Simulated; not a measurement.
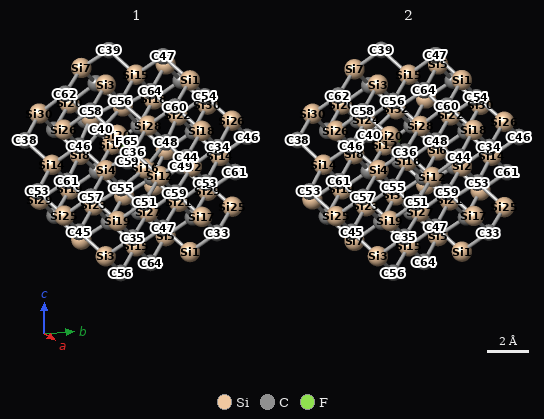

Two geometries of a defect cell of composition Si$_{32}$C$_{32}$F, drawn at one scale. One is the start of a relaxation, the other its converged end. A ball-and-stick model of the atoms within 5.8 Å of the atom that moves most (axes of the cell of the calculation (origin shifted)), seen slightly off an axis.

Level of theory: DFT, PBEsol, PAW, plane waves. Set-up: plane-wave cutoff 420 eV; k-point mesh 1 × 1 × 1; mesh shifted by (0.25, 0.25, 0.25); collinear spin; atoms relaxed in a fixed cell; force threshold 0.03 eV/Å; at most 80 steps.

Question: Which geometry has the lower energy?

Answer: Structure 1 is the relaxed one. After 9 geometry steps the energy has fallen by 12.078 eV per cell of the calculation. The largest force component goes from 25 to 0.02 eV/Å. The largest move is that of a Si atom, 0.64 Å along [1 1 −1]. Largest moves by element: Si 0.64 Å, C 0.40 Å, F 0.29 Å. The cell doesn't change. Near-neighbour distances that change, for instance: Si–Si 3.051 → 3.819 Å, Si–Si 3.068 → 3.748 Å, C–Si 2.487 → 3.068 Å, C–Si 1.354 → 1.868 Å. Among the angles between lasting bonds that change: Si–F–C 125.3° → 150.2°, Si–C–F 69.0° → 90.5°, C–Si–F 119.8° → 98.7°. The run took 48 s on 8 threads of Intel(R) Xeon(R) Platinum 8488C, peak memory 1.8 GiB.
